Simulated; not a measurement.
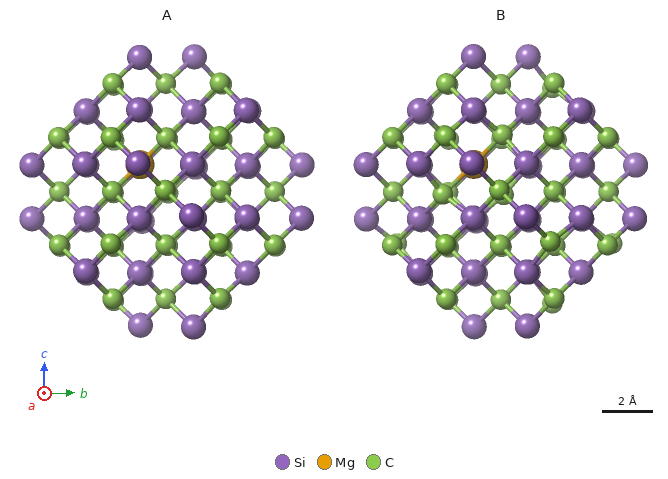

Two geometries of a defect cell of composition Si$_{30}$MgC$_{32}$, drawn at one scale. One is the start of a relaxation, the other its converged end. Style: ball-and-stick. Shown: the atoms within 5.8 Å of the atom that moves most (axes of the cell of the calculation (origin shifted)), from a free direction.

These are results of DFT, PBEsol, PAW, plane waves, not measurements. (plane-wave cutoff 420 eV; k-point mesh 1 × 1 × 1; mesh shifted by (0.25, 0.25, 0.25); collinear spin; atoms relaxed in a fixed cell; force threshold 0.03 eV/Å; at most 80 steps)

### Which of the two is the end point?

Structure B is the relaxed one. The largest moves, 0.22 Å, are those of C atoms. By element the largest moves are C 0.22 Å, Si 0.07 Å, Mg 0.02 Å. The cell doesn't change. Near-neighbour distances that change, for instance: C–Mg 1.895 → 2.124 Å, C–Mg 1.860 → 2.079 Å, C–Mg 1.870 → 2.053 Å, C–Mg 1.914 → 2.081 Å. Bond angles that change, for instance: C–Si–C 109.6° → 101.9°, Si–C–Mg 110.9° → 103.2°, Si–C–Si 107.4° → 114.6°. Over 4 geometry steps the energy falls by 3.293 eV per cell of the calculation. The largest force component goes from 3.4 to 0.015 eV/Å. The program noted that the starting moments weren't kept.

Cost: the PBEsol relaxation behind this (63 atoms in its input) took 69 s of wall time on 7 threads of Arm Neoverse V2. Command: `dft run in.yaml --threads 7 --pin off --max-ram 13300MiB --runs-dir r --events-out ev --progress --plain`. The host was shared, so the time is rough. The program was a development build.
